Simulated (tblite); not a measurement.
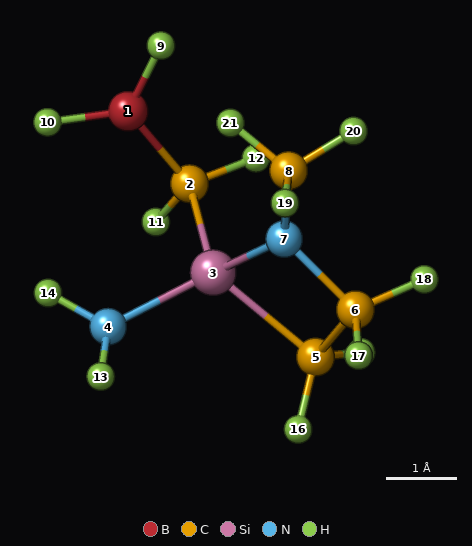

Fig. 1: The structure (ball-and-stick view, seen at a tilt; atoms are numbered from 1 in the order of the input).

Frequency calculation of C$_{4}$H$_{13}$BN$_{2}$Si

The run: frequency calculation of C$_{4}$H$_{13}$BN$_{2}$Si. Method and program: GFN2-xTB harmonic vibrations, gas phase (tblite 0.8.0).

It belongs to a series of runs on one base structure; here: H on C replaced by BH2.

Input:
```
{"job": {"kind": "ir", "xc": "GFN2-xTB", "basis": "xTB"}, "charge": 0, "multiplicity": 1}
B      2.364059     0.176010     1.256076
C      2.022393    -0.616280    -0.014461
Si     0.372111     0.171411    -0.588642
N      0.783536     1.758284    -1.121357
C     -0.821181    -0.740225    -1.771887
C     -1.854550    -0.750939    -0.644321
N     -1.029479    -0.120186     0.371304
C     -1.513426     0.095563     1.702947
H      2.023935    -0.202433     2.310555
H      2.933329     1.198689     1.179236
H      2.717123    -0.484965    -0.838193
H      1.853560    -1.678408     0.134077
H      0.090269     2.400650    -1.467911
H      1.572317     2.241203    -0.727775
H     -0.544565    -1.735442    -2.100136
H     -1.137112    -0.171606    -2.638438
H     -2.748634    -0.156586    -0.866677
H     -2.174872    -1.754912    -0.346474
H     -2.373503     0.776781     1.705511
H     -1.825742    -0.849325     2.162405
H     -0.718489     0.532214     2.303690
```

The first line tells a small driver script what to run in tblite; the rest is the geometry in Å.

Launched with:
```bash
OMP_NUM_THREADS=1 python <driver script> task.json out
```

Output:
```
mode    cm-1     km/mol
  1      50.9      0.51
  2      73.4      0.95
  3      90.0      4.23
  4     141.4      3.09
  5     155.7      4.82
  6     166.6      1.49
  7     183.1      2.12
  8     196.6      9.92
  9     221.8     14.12
 10     256.9      9.39
 11     302.9      4.32
 12     323.3      1.59
 13     364.3    195.13
 14     502.9     14.27
 15     621.3     18.14
 16     680.0      1.31
 17     702.7     20.96
 18     716.1     29.80
 19     742.3     39.83
 20     818.6     78.31
 21     846.6    272.10
 22     870.4     17.95
 23     908.0     47.09
 24     933.4    222.26
 25     998.7     65.39
 26    1039.4     31.74
 27    1047.1      2.98
 28    1066.6     97.93
 29    1086.7     82.19
 30    1099.7      0.25
 31    1124.6      1.51
 32    1155.7      3.80
 33    1183.7      1.57
 34    1225.0    163.87
 35    1227.6     18.90
 36    1251.6     30.94
 37    1330.9     99.33
 38    1408.1      0.32
 39    1468.5      0.68
 40    1477.8      2.08
 41    1480.1      5.70
 42    1494.2     56.16
 43    1502.5      8.13
 44    1510.9      2.23
 45    2610.1    165.79
 46    2640.5    159.37
 47    2876.1     67.13
 48    2886.2     77.66
 49    2916.1     45.33
 50    2923.8    145.61
 51    3024.6     25.62
 52    3025.6     22.08
 53    3026.8     44.55
 54    3042.6     61.73
 55    3050.4     39.09
 56    3476.4      2.58
 57    3525.7      0.03
```

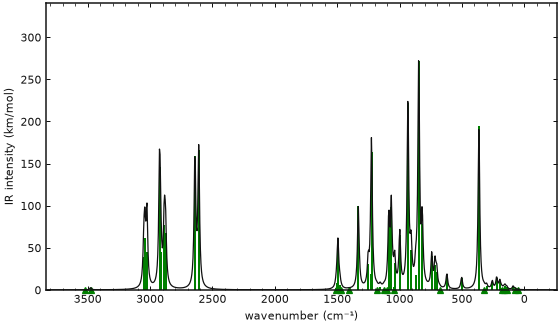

Fig. 2: Harmonic infrared spectrum, unscaled: sticks (degenerate modes added up, dark ones marked on the axis) with a Lorentzian envelope of 16 cm⁻¹ full width, scaled to the tallest stick. 57 modes from 51 to 3526 cm⁻¹, none imaginary. The strongest line is at 847 cm⁻¹ (272 km/mol).

Summary:

```json
{"quantity": "outcome", "value": "converged"}
{"quantity": "total energy", "value": "−653.0999 eV"}
{"quantity": "zero-point energy", "value": "107.3230 kcal/mol"}
{"quantity": "hardware", "value": "1 CPU thread, shared host"}
{"quantity": "wall time", "value": "1.5 s"}
{"quantity": "peak memory", "value": "0.18 GiB"}
```

Hardware used: one thread of Arm Neoverse N1. The machine was shared with other jobs.
